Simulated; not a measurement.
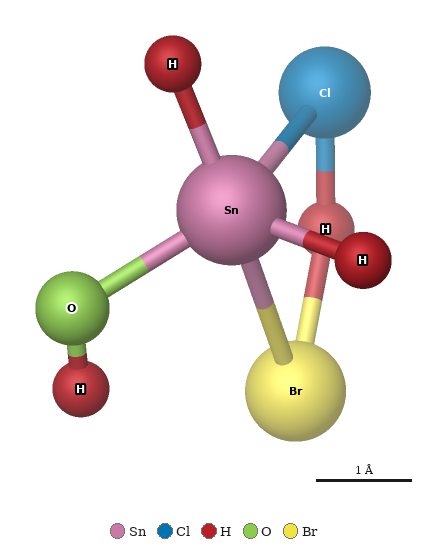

**Figure 1.** The structure as given in the input (ball-and-stick view, seen at a tilt). Sticks mark near contacts.

Molecular dynamics, with input and output: SnH$_{4}$BrClO (part 1 of 5)

SnH$_{4}$BrClO, computed with RKS PBE0-D4/def2-SVP.

It belongs to a series of runs on one base structure; here: dynamics from the highest image of the converged band.

Log
```
Engine: dft, aarch64-unknown-linux-gnu
Functional definition: PBE0
  parameter a = 0.25
  parameter kappa = 0.804
  parameter beta = 0.06672455060314922
  exchange = (1 - a)*pbe_x(kappa = kappa, mu = beta*pi^2/3) + a*exact_x
  correlation = pbe_c(beta = beta)
1225 factors; integrals over basis functions are off by at most 3.6e-4 eV
mean field evaluation 1: about -90479.7672 eV, gradient 5.1e1 eV
mean field evaluation 2: about -90439.1787 eV, gradient 1.4e2 eV
mean field evaluation 4: about -90484.6320 eV, gradient 5.6e0 eV
mean field evaluation 8: about -90484.7341 eV, gradient 8.0e-2 eV
mean field evaluation 16: about -90484.7341 eV, gradient 5.3e-6 eV
mean field -90484.73409073 eV, -3325.2526450787 hartree, gradient 5.3e-6 eV, S^2 0.000000; 0 other end points of the search recorded, 0 dependent functions left out
the calculation of the forces begins
reference -90484.73411959 eV, -3325.2526461395 hartree; 43, 43 occupied and 67, 67 virtual orbitals, 1225 factors
md step     0: t =     0.00 fs  T =   100.0 K  F+E_penalty+E_count = -90484.92501243 eV  E_kin = 0.077556 eV  conserved = -90484.84745643 eV  (28 SCF iters)
these checks for a lower state are left out or cut short: starts, cluster_reference, orbital_swaps, neighbouring_geometries, increment
1225 factors; integrals over basis functions are off by at most 3.6e-4 eV
mean field -90484.73343507 eV, -3325.2526209837 hartree, gradient 1.1e-5 eV, S^2 0.000000; 0 other end points of the search recorded, 0 dependent functions left out
the calculation of the forces begins
reference -90484.73346394 eV, -3325.2526220445 hartree; 43, 43 occupied and 67, 67 virtual orbitals, 1225 factors
md step     1: t =     0.50 fs  T =    99.1 K  F+E_penalty+E_count = -90484.92431009 eV  E_kin = 0.076858 eV  conserved = -90484.84745173 eV  (32 SCF iters)
[... from here on the SCF iterations and repeated set-up lines of each step are left out, up to the last step ...]
md step     2: t =     1.00 fs  T =    96.5 K  F+E_penalty+E_count = -90484.92231131 eV  E_kin = 0.074872 eV  conserved = -90484.84743950 eV  (32 SCF iters)
md step     3: t =     1.50 fs  T =    92.6 K  F+E_penalty+E_count = -90484.91920952 eV  E_kin = 0.071788 eV  conserved = -90484.84742141 eV  (32 SCF iters)
md step     4: t =     2.00 fs  T =    87.5 K  F+E_penalty+E_count = -90484.91529046 eV  E_kin = 0.067891 eV  conserved = -90484.84739942 eV  (26 SCF iters)
md step     5: t =     2.50 fs  T =    81.9 K  F+E_penalty+E_count = -90484.91089622 eV  E_kin = 0.063519 eV  conserved = -90484.84737705 eV  (26 SCF iters)
md step     6: t =     3.00 fs  T =    76.1 K  F+E_penalty+E_count = -90484.90638312 eV  E_kin = 0.059027 eV  conserved = -90484.84735592 eV  (26 SCF iters)
md step     7: t =     3.50 fs  T =    70.6 K  F+E_penalty+E_count = -90484.90208815 eV  E_kin = 0.054750 eV  conserved = -90484.84733798 eV  (25 SCF iters)
md step     8: t =     4.00 fs  T =    65.7 K  F+E_penalty+E_count = -90484.89829848 eV  E_kin = 0.050974 eV  conserved = -90484.84732456 eV  (25 SCF iters)
md step     9: t =     4.50 fs  T =    61.8 K  F+E_penalty+E_count = -90484.89522883 eV  E_kin = 0.047912 eV  conserved = -90484.84731662 eV  (25 SCF iters)
md step    10: t =     5.00 fs  T =    58.9 K  F+E_penalty+E_count = -90484.89300574 eV  E_kin = 0.045691 eV  conserved = -90484.84731484 eV  (25 SCF iters)
md step    11: t =     5.50 fs  T =    57.2 K  F+E_penalty+E_count = -90484.89165788 eV  E_kin = 0.044339 eV  conserved = -90484.84731932 eV  (25 SCF iters)
md step    12: t =     6.00 fs  T =    56.5 K  F+E_penalty+E_count = -90484.89111438 eV  E_kin = 0.043785 eV  conserved = -90484.84732969 eV  (24 SCF iters)
md step    13: t =     6.50 fs  T =    56.6 K  F+E_penalty+E_count = -90484.89121160 eV  E_kin = 0.043867 eV  conserved = -90484.84734497 eV  (24 SCF iters)
md step    14: t =     7.00 fs  T =    57.2 K  F+E_penalty+E_count = -90484.89171029 eV  E_kin = 0.044347 eV  conserved = -90484.84736319 eV  (25 SCF iters)
md step    15: t =     7.50 fs  T =    57.9 K  F+E_penalty+E_count = -90484.89232497 eV  E_kin = 0.044943 eV  conserved = -90484.84738204 eV  (25 SCF iters)
md step    16: t =     8.00 fs  T =    58.5 K  F+E_penalty+E_count = -90484.89276193 eV  E_kin = 0.045363 eV  conserved = -90484.84739873 eV  (25 SCF iters)
md step    17: t =     8.50 fs  T =    58.5 K  F+E_penalty+E_count = -90484.89276292 eV  E_kin = 0.045352 eV  conserved = -90484.84741061 eV  (33 SCF iters)
md step    18: t =     9.00 fs  T =    57.7 K  F+E_penalty+E_count = -90484.89214661 eV  E_kin = 0.044731 eV  conserved = -90484.84741561 eV  (33 SCF iters)
md step    19: t =     9.50 fs  T =    56.0 K  F+E_penalty+E_count = -90484.89084046 eV  E_kin = 0.043428 eV  conserved = -90484.84741269 eV  (33 SCF iters)
md step    20: t =    10.00 fs  T =    53.5 K  F+E_penalty+E_count = -90484.88889641 eV  E_kin = 0.041494 eV  conserved = -90484.84740238 eV  (28 SCF iters)
md step    21: t =    10.50 fs  T =    50.4 K  F+E_penalty+E_count = -90484.88648436 eV  E_kin = 0.039099 eV  conserved = -90484.84738584 eV  (26 SCF iters)
md step    22: t =    11.00 fs  T =    47.1 K  F+E_penalty+E_count = -90484.88386732 eV  E_kin = 0.036501 eV  conserved = -90484.84736603 eV  (26 SCF iters)
md step    23: t =    11.50 fs  T =    43.9 K  F+E_penalty+E_count = -90484.88135708 eV  E_kin = 0.034011 eV  conserved = -90484.84734654 eV  (26 SCF iters)
md step    24: t =    12.00 fs  T =    41.2 K  F+E_penalty+E_count = -90484.87926028 eV  E_kin = 0.031930 eV  conserved = -90484.84733050 eV  (26 SCF iters)
md step    25: t =    12.50 fs  T =    39.3 K  F+E_penalty+E_count = -90484.87782558 eV  E_kin = 0.030505 eV  conserved = -90484.84732082 eV  (26 SCF iters)
md step    26: t =    13.00 fs  T =    38.5 K  F+E_penalty+E_count = -90484.87719957 eV  E_kin = 0.029880 eV  conserved = -90484.84731927 eV  (25 SCF iters)
md step    27: t =    13.50 fs  T =    38.8 K  F+E_penalty+E_count = -90484.87740102 eV  E_kin = 0.030075 eV  conserved = -90484.84732602 eV  (25 SCF iters)
md step    28: t =    14.00 fs  T =    39.9 K  F+E_penalty+E_count = -90484.87831848 eV  E_kin = 0.030979 eV  conserved = -90484.84733971 eV  (25 SCF iters)
md step    29: t =    14.50 fs  T =    41.7 K  F+E_penalty+E_count = -90484.87973056 eV  E_kin = 0.032373 eV  conserved = -90484.84735773 eV  (26 SCF iters)
md step    30: t =    15.00 fs  T =    43.8 K  F+E_penalty+E_count = -90484.88134556 eV  E_kin = 0.033968 eV  conserved = -90484.84737714 eV  (26 SCF iters)
md step    31: t =    15.50 fs  T =    45.7 K  F+E_penalty+E_count = -90484.88285070 eV  E_kin = 0.035456 eV  conserved = -90484.84739436 eV  (26 SCF iters)
md step    32: t =    16.00 fs  T =    47.1 K  F+E_penalty+E_count = -90484.88396536 eV  E_kin = 0.036559 eV  conserved = -90484.84740678 eV  (33 SCF iters)
md step    33: t =    16.50 fs  T =    47.8 K  F+E_penalty+E_count = -90484.88448563 eV  E_kin = 0.037073 eV  conserved = -90484.84741231 eV  (33 SCF iters)
md step    34: t =    17.00 fs  T =    47.6 K  F+E_penalty+E_count = -90484.88431606 eV  E_kin = 0.036906 eV  conserved = -90484.84741023 eV  (33 SCF iters)
md step    35: t =    17.50 fs  T =    46.5 K  F+E_penalty+E_count = -90484.88348205 eV  E_kin = 0.036081 eV  conserved = -90484.84740085 eV  (33 SCF iters)
md step    36: t =    18.00 fs  T =    44.8 K  F+E_penalty+E_count = -90484.88212355 eV  E_kin = 0.034738 eV  conserved = -90484.84738597 eV  (25 SCF iters)
md step    37: t =    18.50 fs  T =    42.7 K  F+E_penalty+E_count = -90484.88047023 eV  E_kin = 0.033102 eV  conserved = -90484.84736780 eV  (25 SCF iters)
md step    38: t =    19.00 fs  T =    40.6 K  F+E_penalty+E_count = -90484.87880571 eV  E_kin = 0.031457 eV  conserved = -90484.84734893 eV  (25 SCF iters)
md step    39: t =    19.50 fs  T =    38.8 K  F+E_penalty+E_count = -90484.87742609 eV  E_kin = 0.030094 eV  conserved = -90484.84733171 eV  (25 SCF iters)
md step    40: t =    20.00 fs  T =    37.8 K  F+E_penalty+E_count = -90484.87660082 eV  E_kin = 0.029282 eV  conserved = -90484.84731852 eV  (25 SCF iters)
md step    41: t =    20.50 fs  T =    37.7 K  F+E_penalty+E_count = -90484.87653904 eV  E_kin = 0.029229 eV  conserved = -90484.84731054 eV  (28 SCF iters)
md step    42: t =    21.00 fs  T =    38.8 K  F+E_penalty+E_count = -90484.87736788 eV  E_kin = 0.030059 eV  conserved = -90484.84730845 eV  (24 SCF iters)
md step    43: t =    21.50 fs  T =    41.0 K  F+E_penalty+E_count = -90484.87912088 eV  E_kin = 0.031809 eV  conserved = -90484.84731234 eV  (25 SCF iters)
md step    44: t =    22.00 fs  T =    44.4 K  F+E_penalty+E_count = -90484.88173636 eV  E_kin = 0.034415 eV  conserved = -90484.84732174 eV  (25 SCF iters)
md step    45: t =    22.50 fs  T =    48.6 K  F+E_penalty+E_count = -90484.88506412 eV  E_kin = 0.037728 eV  conserved = -90484.84733596 eV  (25 SCF iters)
md step    46: t =    23.00 fs  T =    53.5 K  F+E_penalty+E_count = -90484.88887800 eV  E_kin = 0.041524 eV  conserved = -90484.84735379 eV  (25 SCF iters)
md step    47: t =    23.50 fs  T =    58.7 K  F+E_penalty+E_count = -90484.89289488 eV  E_kin = 0.045521 eV  conserved = -90484.84737372 eV  (25 SCF iters)
md step    48: t =    24.00 fs  T =    63.7 K  F+E_penalty+E_count = -90484.89679960 eV  E_kin = 0.049406 eV  conserved = -90484.84739397 eV  (25 SCF iters)
md step    49: t =    24.50 fs  T =    68.2 K  F+E_penalty+E_count = -90484.90027511 eV  E_kin = 0.052863 eV  conserved = -90484.84741210 eV  (25 SCF iters)
md step    50: t =    25.00 fs  T =    71.7 K  F+E_penalty+E_count = -90484.90303835 eV  E_kin = 0.055612 eV  conserved = -90484.84742599 eV  (33 SCF iters)
md step    51: t =    25.50 fs  T =    74.1 K  F+E_penalty+E_count = -90484.90487557 eV  E_kin = 0.057442 eV  conserved = -90484.84743365 eV  (33 SCF iters)
md step    52: t =    26.00 fs  T =    75.1 K  F+E_penalty+E_count = -90484.90567339 eV  E_kin = 0.058240 eV  conserved = -90484.84743383 eV  (33 SCF iters)
md step    53: t =    26.50 fs  T =    74.8 K  F+E_penalty+E_count = -90484.90543820 eV  E_kin = 0.058012 eV  conserved = -90484.84742643 eV  (33 SCF iters)
md step    54: t =    27.00 fs  T =    73.3 K  F+E_penalty+E_count = -90484.90429839 eV  E_kin = 0.056886 eV  conserved = -90484.84741241 eV  (33 SCF iters)
md step    55: t =    27.50 fs  T =    71.0 K  F+E_penalty+E_count = -90484.90248724 eV  E_kin = 0.055093 eV  conserved = -90484.84739376 eV  (26 SCF iters)
md step    56: t =    28.00 fs  T =    68.3 K  F+E_penalty+E_count = -90484.90030796 eV  E_kin = 0.052934 eV  conserved = -90484.84737369 eV  (26 SCF iters)
md step    57: t =    28.50 fs  T =    65.4 K  F+E_penalty+E_count = -90484.89808453 eV  E_kin = 0.050729 eV  conserved = -90484.84735564 eV  (25 SCF iters)
md step    58: t =    29.00 fs  T =    62.9 K  F+E_penalty+E_count = -90484.89610861 eV  E_kin = 0.048766 eV  conserved = -90484.84734279 eV  (25 SCF iters)
md step    59: t =    29.50 fs  T =    60.9 K  F+E_penalty+E_count = -90484.89459144 eV  E_kin = 0.047254 eV  conserved = -90484.84733717 eV  (25 SCF iters)
md step    60: t =    30.00 fs  T =    59.7 K  F+E_penalty+E_count = -90484.89363091 eV  E_kin = 0.046292 eV  conserved = -90484.84733938 eV  (25 SCF iters)
md step    61: t =    30.50 fs  T =    59.1 K  F+E_penalty+E_count = -90484.89319970 eV  E_kin = 0.045851 eV  conserved = -90484.84734875 eV  (25 SCF iters)
md step    62: t =    31.00 fs  T =    59.0 K  F+E_penalty+E_count = -90484.89315577 eV  E_kin = 0.045793 eV  conserved = -90484.84736322 eV  (28 SCF iters)
md step    63: t =    31.50 fs  T =    59.2 K  F+E_penalty+E_count = -90484.89327359 eV  E_kin = 0.045893 eV  conserved = -90484.84738022 eV  (25 SCF iters)
md step    64: t =    32.00 fs  T =    59.2 K  F+E_penalty+E_count = -90484.89328761 eV  E_kin = 0.045891 eV  conserved = -90484.84739647 eV  (25 SCF iters)
md step    65: t =    32.50 fs  T =    58.7 K  F+E_penalty+E_count = -90484.89294252 eV  E_kin = 0.045533 eV  conserved = -90484.84740934 eV  (32 SCF iters)
md step    66: t =    33.00 fs  T =    57.5 K  F+E_penalty+E_count = -90484.89203774 eV  E_kin = 0.044622 eV  conserved = -90484.84741596 eV  (33 SCF iters)
md step    67: t =    33.50 fs  T =    55.5 K  F+E_penalty+E_count = -90484.89046478 eV  E_kin = 0.043049 eV  conserved = -90484.84741550 eV  (33 SCF iters)
md step    68: t =    34.00 fs  T =    52.6 K  F+E_penalty+E_count = -90484.88822544 eV  E_kin = 0.040818 eV  conserved = -90484.84740790 eV  (33 SCF iters)
md step    69: t =    34.50 fs  T =    49.0 K  F+E_penalty+E_count = -90484.88543371 eV  E_kin = 0.038039 eV  conserved = -90484.84739427 eV  (33 SCF iters)
md step    70: t =    35.00 fs  T =    45.0 K  F+E_penalty+E_count = -90484.88229925 eV  E_kin = 0.034923 eV  conserved = -90484.84737659 eV  (25 SCF iters)
md step    71: t =    35.50 fs  T =    40.9 K  F+E_penalty+E_count = -90484.87909666 eV  E_kin = 0.031739 eV  conserved = -90484.84735742 eV  (25 SCF iters)
md step    72: t =    36.00 fs  T =    37.1 K  F+E_penalty+E_count = -90484.87612559 eV  E_kin = 0.028786 eV  conserved = -90484.84733941 eV  (25 SCF iters)
md step    73: t =    36.50 fs  T =    34.0 K  F+E_penalty+E_count = -90484.87366896 eV  E_kin = 0.026344 eV  conserved = -90484.84732490 eV  (24 SCF iters)
md step    74: t =    37.00 fs  T =    31.8 K  F+E_penalty+E_count = -90484.87195598 eV  E_kin = 0.024640 eV  conserved = -90484.84731554 eV  (24 SCF iters)
md step    75: t =    37.50 fs  T =    30.7 K  F+E_penalty+E_count = -90484.87113509 eV  E_kin = 0.023823 eV  conserved = -90484.84731220 eV  (25 SCF iters)
md step    76: t =    38.00 fs  T =    30.9 K  F+E_penalty+E_count = -90484.87125961 eV  E_kin = 0.023945 eV  conserved = -90484.84731497 eV  (25 SCF iters)
md step    77: t =    38.50 fs  T =    32.2 K  F+E_penalty+E_count = -90484.87228579 eV  E_kin = 0.024962 eV  conserved = -90484.84732330 eV  (25 SCF iters)
md step    78: t =    39.00 fs  T =    34.5 K  F+E_penalty+E_count = -90484.87408109 eV  E_kin = 0.026745 eV  conserved = -90484.84733616 eV  (25 SCF iters)
md step    79: t =    39.50 fs  T =    37.5 K  F+E_penalty+E_count = -90484.87643974 eV  E_kin = 0.029087 eV  conserved = -90484.84735237 eV  (25 SCF iters)
md step    80: t =    40.00 fs  T =    40.9 K  F+E_penalty+E_count = -90484.87910198 eV  E_kin = 0.031732 eV  conserved = -90484.84737022 eV  (25 SCF iters)
md step    81: t =    40.50 fs  T =    44.3 K  F+E_penalty+E_count = -90484.88177799 eV  E_kin = 0.034389 eV  conserved = -90484.84738881 eV  (25 SCF iters)
md step    82: t =    41.00 fs  T =    47.4 K  F+E_penalty+E_count = -90484.88417127 eV  E_kin = 0.036765 eV  conserved = -90484.84740602 eV  (25 SCF iters)
md step    83: t =    41.50 fs  T =    49.8 K  F+E_penalty+E_count = -90484.88600852 eV  E_kin = 0.038588 eV  conserved = -90484.84742004 eV  (29 SCF iters)
md step    84: t =    42.00 fs  T =    51.1 K  F+E_penalty+E_count = -90484.88706987 eV  E_kin = 0.039641 eV  conserved = -90484.84742878 eV  (33 SCF iters)
md step    85: t =    42.50 fs  T =    51.3 K  F+E_penalty+E_count = -90484.88721991 eV  E_kin = 0.039789 eV  conserved = -90484.84743070 eV  (33 SCF iters)
md step    86: t =    43.00 fs  T =    50.3 K  F+E_penalty+E_count = -90484.88643314 eV  E_kin = 0.039008 eV  conserved = -90484.84742483 eV  (33 SCF iters)
md step    87: t =    43.50 fs  T =    48.2 K  F+E_penalty+E_count = -90484.88480856 eV  E_kin = 0.037397 eV  conserved = -90484.84741116 eV  (33 SCF iters)
md step    88: t =    44.00 fs  T =    45.4 K  F+E_penalty+E_count = -90484.88256815 eV  E_kin = 0.035177 eV  conserved = -90484.84739104 eV  (25 SCF iters)
md step    89: t =    44.50 fs  T =    42.1 K  F+E_penalty+E_count = -90484.88003512 eV  E_kin = 0.032668 eV  conserved = -90484.84736664 eV  (25 SCF iters)
md step    90: t =    45.00 fs  T =    39.0 K  F+E_penalty+E_count = -90484.87759534 eV  E_kin = 0.030254 eV  conserved = -90484.84734184 eV  (25 SCF iters)
md step    91: t =    45.50 fs  T =    36.5 K  F+E_penalty+E_count = -90484.87564262 eV  E_kin = 0.028323 eV  conserved = -90484.84732007 eV  (24 SCF iters)
md step    92: t =    46.00 fs  T =    35.1 K  F+E_penalty+E_count = -90484.87452192 eV  E_kin = 0.027217 eV  conserved = -90484.84730479 eV  (24 SCF iters)
md step    93: t =    46.50 fs  T =    35.0 K  F+E_penalty+E_count = -90484.87447642 eV  E_kin = 0.027178 eV  conserved = -90484.84729812 eV  (24 SCF iters)
md step    94: t =    47.00 fs  T =    36.5 K  F+E_penalty+E_count = -90484.87561150 eV  E_kin = 0.028310 eV  conserved = -90484.84730110 eV  (24 SCF iters)
md step    95: t =    47.50 fs  T =    39.4 K  F+E_penalty+E_count = -90484.87787985 eV  E_kin = 0.030567 eV  conserved = -90484.84731311 eV  (24 SCF iters)
md step    96: t =    48.00 fs  T =    43.5 K  F+E_penalty+E_count = -90484.88109118 eV  E_kin = 0.033759 eV  conserved = -90484.84733199 eV  (24 SCF iters)
md step    97: t =    48.50 fs  T =    48.5 K  F+E_penalty+E_count = -90484.88494419 eV  E_kin = 0.037589 eV  conserved = -90484.84735506 eV  (24 SCF iters)
md step    98: t =    49.00 fs  T =    53.8 K  F+E_penalty+E_count = -90484.88907181 eV  E_kin = 0.041693 eV  conserved = -90484.84737871 eV  (25 SCF iters)
md step    99: t =    49.50 fs  T =    58.9 K  F+E_penalty+E_count = -90484.89309481 eV  E_kin = 0.045695 eV  conserved = -90484.84740001 eV  (25 SCF iters)
md step   100: t =    50.00 fs  T =    63.5 K  F+E_penalty+E_count = -90484.89667132 eV  E_kin = 0.049255 eV  conserved = -90484.84741622 eV  (25 SCF iters)
md step   101: t =    50.50 fs  T =    67.2 K  F+E_penalty+E_count = -90484.89953867 eV  E_kin = 0.052113 eV  conserved = -90484.84742566 eV  (25 SCF iters)
md step   102: t =    51.00 fs  T =    69.8 K  F+E_penalty+E_count = -90484.90154035 eV  E_kin = 0.054113 eV  conserved = -90484.84742775 eV  (33 SCF iters)
md step   103: t =    51.50 fs  T =    71.2 K  F+E_penalty+E_count = -90484.90263669 eV  E_kin = 0.055213 eV  conserved = -90484.84742320 eV  (26 SCF iters)
md step   104: t =    52.00 fs  T =    71.5 K  F+E_penalty+E_count = -90484.90289708 eV  E_kin = 0.055484 eV  conserved = -90484.84741272 eV  (26 SCF iters)
md step   105: t =    52.50 fs  T =    71.0 K  F+E_penalty+E_count = -90484.90248064 eV  E_kin = 0.055082 eV  conserved = -90484.84739898 eV  (28 SCF iters)
md step   106: t =    53.00 fs  T =    69.9 K  F+E_penalty+E_count = -90484.90160197 eV  E_kin = 0.054218 eV  conserved = -90484.84738415 eV  (26 SCF iters)
md step   107: t =    53.50 fs  T =    68.5 K  F+E_penalty+E_count = -90484.90049533 eV  E_kin = 0.053125 eV  conserved = -90484.84737055 eV  (26 SCF iters)
md step   108: t =    54.00 fs  T =    67.1 K  F+E_penalty+E_count = -90484.89937786 eV  E_kin = 0.052019 eV  conserved = -90484.84735921 eV  (26 SCF iters)
md step   109: t =    54.50 fs  T =    65.9 K  F+E_penalty+E_count = -90484.89842351 eV  E_kin = 0.051071 eV  conserved = -90484.84735243 eV  (25 SCF iters)
md step   110: t =    55.00 fs  T =    65.0 K  F+E_penalty+E_count = -90484.89774088 eV  E_kin = 0.050391 eV  conserved = -90484.84735018 eV  (25 SCF iters)
md step   111: t =    55.50 fs  T =    64.5 K  F+E_penalty+E_count = -90484.89736786 eV  E_kin = 0.050016 eV  conserved = -90484.84735224 eV  (25 SCF iters)
md step   112: t =    56.00 fs  T =    64.4 K  F+E_penalty+E_count = -90484.89727412 eV  E_kin = 0.049916 eV  conserved = -90484.84735828 eV  (25 SCF iters)
md step   113: t =    56.50 fs  T =    64.5 K  F+E_penalty+E_count = -90484.89736980 eV  E_kin = 0.050003 eV  conserved = -90484.84736674 eV  (25 SCF iters)
md step   114: t =    57.00 fs  T =    64.7 K  F+E_penalty+E_count = -90484.89752225 eV  E_kin = 0.050145 eV  conserved = -90484.84737686 eV  (25 SCF iters)
md step   115: t =    57.50 fs  T =    64.7 K  F+E_penalty+E_count = -90484.89757228 eV  E_kin = 0.050185 eV  conserved = -90484.84738717 eV  (25 SCF iters)
md step   116: t =    58.00 fs  T =    64.4 K  F+E_penalty+E_count = -90484.89735550 eV  E_kin = 0.049959 eV  conserved = -90484.84739673 eV  (25 SCF iters)
md step   117: t =    58.50 fs  T =    63.6 K  F+E_penalty+E_count = -90484.89672372 eV  E_kin = 0.049320 eV  conserved = -90484.84740418 eV  (25 SCF iters)
md step   118: t =    59.00 fs  T =    62.1 K  F+E_penalty+E_count = -90484.89556875 eV  E_kin = 0.048161 eV  conserved = -90484.84740731 eV  (32 SCF iters)
```

The PBE0-D4/def2-SVP dynamics run behind this (8 atoms in its input) took 7 min on 4 threads of Arm Neoverse V1, with a peak memory of 0.3 GiB. Command: `dft run input.yaml --threads 4 --pin off --max-ram 5120MiB --backend cpu --events-out ev --progress --plain --runs-dir out`. The host was shared with other jobs. The program was a development build.
